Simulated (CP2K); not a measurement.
**C2H3P (ethynylphosphane) at GFN1-xTB**

Aim: the energy difference between two shapes of C2H3P (ethynylphosphane) at GFN1-xTB, from 2 runs. 

The calculation is run with CP2K 2026.2.

4 further runs of the same task are left out: 1 that didn't finish, 3 set aside as unsound or not needed.

## Step 1: The system as given

C2H3P has 6 atoms, charge 0, and is taken as a singlet. SMILES: `C#CP`. The shape is that of a GFN2-xTB optimisation.

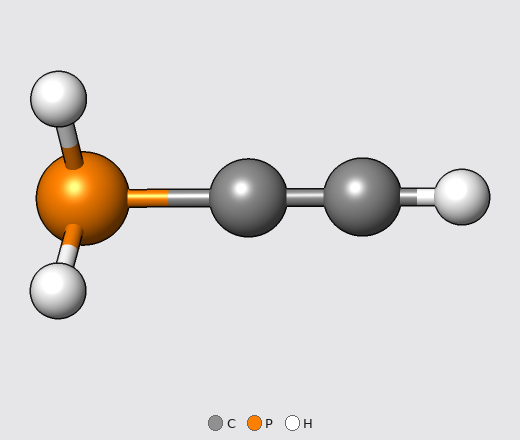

Viewed from a chosen angle; carbon grey, phosphorus orange, hydrogen white.

## Step 2: Energy and gradient at GFN1-xTB

Input file calc.inp:

```
&GLOBAL
    PROJECT calc
    RUN_TYPE ENERGY_FORCE
    PRINT_LEVEL MEDIUM
&END GLOBAL

&FORCE_EVAL
    METHOD QS
    &DFT
        &QS
            METHOD XTB
            EPS_DEFAULT 1.0E-10
            &XTB
                GFN_TYPE TBLITE
                &TBLITE
                    METHOD GFN1
                &END TBLITE
                CHECK_ATOMIC_CHARGES F
            &END XTB
        &END QS
        &POISSON
            PERIODIC NONE
            POISSON_SOLVER ANALYTIC
        &END POISSON
        &SCF
            SCF_GUESS ATOMIC
            EPS_SCF 1.0E-06
            MAX_SCF 150
            ADDED_MOS 8
            &DIAGONALIZATION
                ALGORITHM STANDARD
            &END DIAGONALIZATION
            &MIXING
                METHOD DIRECT_P_MIXING
                ALPHA 0.4
            &END MIXING
            &SMEAR ON
                METHOD FERMI_DIRAC
                ELECTRONIC_TEMPERATURE [K] 300
            &END SMEAR
        &END SCF
        &PRINT
            &MOMENTS
                PERIODIC F
                REFERENCE COM
                MAX_MOMENT 1
            &END MOMENTS
            &MO ON
                ENERGIES T
                OCCUPATION_NUMBERS T
                NDIGITS 6
                &EACH
                    QS_SCF 0
                &END EACH
                ADD_LAST NUMERIC
            &END MO
            &HIRSHFELD OFF
            &END HIRSHFELD
        &END PRINT
    &END DFT
    &SUBSYS
        &CELL
            ABC 19.7 18.7 17.9
            PERIODIC NONE
        &END CELL
        &COORD
            C     -1.317670    -0.882830    -0.123830
            C     -0.242190    -0.365280     0.019160
            P      1.392860     0.234230     0.296320
            H     -2.272100    -1.295750    -0.273880
            H      1.462050     0.935690    -0.914690
            H      0.977060     1.373930     0.996910
        &END COORD
        &TOPOLOGY
            &CENTER_COORDINATES
            &END CENTER_COORDINATES
        &END TOPOLOGY
    &END SUBSYS
    &PRINT
        &FORCES ON
        &END FORCES
    &END PRINT
&END FORCE_EVAL
```

Launch:

```sh
OMP_NUM_THREADS=1 cp2k.psmp -i calc.inp > calc.out 2>&1
```

The log of the run:

```text
CP2K| version string:                                       CP2K version 2026.2
[...]
 GLOBAL| Method name                                                        CP2K
[...]
 GLOBAL| Run type                                                   ENERGY_FORCE
[...]
                             - Atoms:                                          6
[...]
                             - Spherical basis functions:                     23
[...]
 Number of electrons:                                                         16
[...]
  *** SCF run converged in    10 steps ***
[...]
  Fermi energy:                                                -0.26167178284468
[...]
 TB_DIPOLE| Moment [Debye]          0.23649412       0.35523458      -0.02280636
 TB_DIPOLE| Derivative [a.u.]       0.00000000       0.00000000       0.00000000
[...]
 ENERGY| Total FORCE_EVAL ( QS ) energy [hartree]             -8.397252685803689
 FORCES| Atomic forces [hartree/bohr]
 FORCES|   Atom     x               y               z               |f|
 FORCES|      1 -3.34682233E-03 -1.78019382E-03 -8.31251798E-04   3.88088769E-03
 FORCES|      2  4.23110715E-03  3.37498337E-03  5.41525550E-04   5.43930422E-03
 FORCES|      3  4.92638264E-03  1.42865779E-03  7.94768367E-04   5.19056507E-03
 FORCES|      4 -5.70221533E-03 -2.86659444E-03 -5.81753021E-04   6.40867069E-03
 FORCES|      5 -1.10488895E-04 -5.58199132E-05  3.13800859E-04   3.37334608E-04
 FORCES|      6  2.03676916E-06 -1.01032985E-04 -2.37089957E-04   2.57727492E-04
 FORCES| Sum    -6.12099889E-17 -4.49401800E-17  1.02321580E-16
 FORCES| Total atomic force                                       1.27420517E-16
[...]
```

It took 0.4 s on 1 thread of Arm Neoverse N1, shared host; peak memory 0.14 GiB.

## Step 3: The distorted shape, same level

Input file calc.inp:

```
&FORCE_EVAL
  METHOD Quickstep
  &DFT
    CHARGE 0
    MULTIPLICITY 1
    &QS
      METHOD XTB
      EPS_DEFAULT 1.0E-10
      &XTB
        GFN_TYPE TBLITE
        &TBLITE
          METHOD GFN1
        &END
        CHECK_ATOMIC_CHARGES F
      &END
    &END
    &POISSON
      PERIODIC NONE
      POISSON_SOLVER ANALYTIC
    &END
    &SCF
      SCF_GUESS ATOMIC
      EPS_SCF 1.0E-06
      MAX_SCF 150
      ADDED_MOS 8
      &DIAGONALIZATION
        ALGORITHM STANDARD
      &END
      &MIXING
        METHOD DIRECT_P_MIXING
        ALPHA 0.4
      &END
      &SMEAR ON
        METHOD FERMI_DIRAC
        ELECTRONIC_TEMPERATURE [K] 300
      &END
    &END
    &PRINT
      &MOMENTS
        PERIODIC F
        REFERENCE COM
        MAX_MOMENT 1
      &END
      &MO ON
        ENERGIES T
        OCCUPATION_NUMBERS T
        NDIGITS 6
        &EACH
          QS_SCF 0
        &END
        ADD_LAST NUMERIC
      &END
      &HIRSHFELD OFF
      &END
    &END
  &END
  &SUBSYS
    # vacuum box
    &CELL
      ABC [angstrom] 19.8 18.6 17.7
      PERIODIC NONE
    &END
    &COORD
      C     -1.382051    -1.004505    -0.055502
      C     -0.184152    -0.305158    -0.041466
      P      1.481112     0.274469     0.319856
      H     -2.291105    -1.236550    -0.285571
      H      1.482582     0.911736    -0.857426
      H      0.942134     1.397787     0.865776
    &END
    &TOPOLOGY
      &CENTER_COORDINATES
      &END
    &END
  &END
  &PRINT
    &FORCES ON
    &END
  &END
&END
&GLOBAL
  PROJECT_NAME calc
  RUN_TYPE ENERGY_FORCE
  PRINT_LEVEL MEDIUM
&END
```

Launch:

```sh
OMP_NUM_THREADS=1 cp2k.psmp -i calc.inp > calc.out 2>&1
```

The log of the run:

```text
CP2K| version string:                                       CP2K version 2026.2
[...]
 GLOBAL| Method name                                                        CP2K
[...]
 GLOBAL| Run type                                                   ENERGY_FORCE
[...]
                             - Atoms:                                          6
[...]
                             - Spherical basis functions:                     23
[...]
 Number of electrons:                                                         16
[...]
  *** SCF run converged in    10 steps ***
[...]
  Fermi energy:                                                -0.30335323512616
[...]
 TB_DIPOLE| Moment [Debye]          0.44995797       0.59431517      -0.06905271
 TB_DIPOLE| Derivative [a.u.]       0.00000000       0.00000000       0.00000000
[...]
 ENERGY| Total FORCE_EVAL ( QS ) energy [hartree]             -8.339563108904148
 FORCES| Atomic forces [hartree/bohr]
 FORCES|   Atom     x               y               z               |f|
 FORCES|      1  2.72790236E-01  1.32175352E-01  2.20549410E-02   3.03926401E-01
 FORCES|      2 -1.71972652E-01 -1.09364391E-01  3.71205265E-03   2.03835577E-01
 FORCES|      3 -2.26664388E-02 -2.39681070E-02  7.28167386E-03   3.37825454E-02
 FORCES|      4 -8.57616043E-02 -2.34845418E-02 -2.05577734E-02   9.12644428E-02
 FORCES|      5  8.88807978E-03  1.03917993E-02 -2.67326718E-02   3.00270411E-02
 FORCES|      6 -1.27762057E-03  1.42498881E-02  1.42417777E-02   2.01871211E-02
 FORCES| Sum     9.71445147E-17 -1.05818132E-16 -1.04083409E-17
 FORCES| Total atomic force                                       1.44023843E-16
[...]
```

It took 0.4 s on 1 thread of Arm Neoverse N1, shared host; peak memory 0.14 GiB.

## Step 4: Results

Level: GFN1-xTB.

```
                                                  quantity        value
                                 first shape: total energy  -8.39725 Eh
    first shape: dipole moment (from atomic charges alone)       0.43 D
                                  first shape: HOMO energy    -11.58 eV
                                  first shape: LUMO energy     -6.22 eV
                                first shape: HOMO–LUMO gap      5.35 eV
                     first shape: largest force on an atom   0.330 eV/Å
                             distorted shape: total energy  -8.33956 Eh
distorted shape: dipole moment (from atomic charges alone)       0.75 D
                              distorted shape: HOMO energy    -11.32 eV
                              distorted shape: LUMO energy     -7.36 eV
                            distorted shape: HOMO–LUMO gap      3.96 eV
                 distorted shape: largest force on an atom  15.629 eV/Å
                    energy change with the atoms displaced     1.570 eV
```

**Reading.** With the atoms displaced the energy rises by 1.57 eV (151 kJ/mol). The first shape isn't relaxed at this level, so the change isn't measured from a minimum. The largest force (first shape) is 0.33 eV/Å: the shape isn't a stationary point for this species at this level. The dipole (first shape) comes from point charges on the atoms alone, without atomic dipoles, so it is partial. The dipole (distorted shape) comes from point charges on the atoms alone, without atomic dipoles, so it is partial.
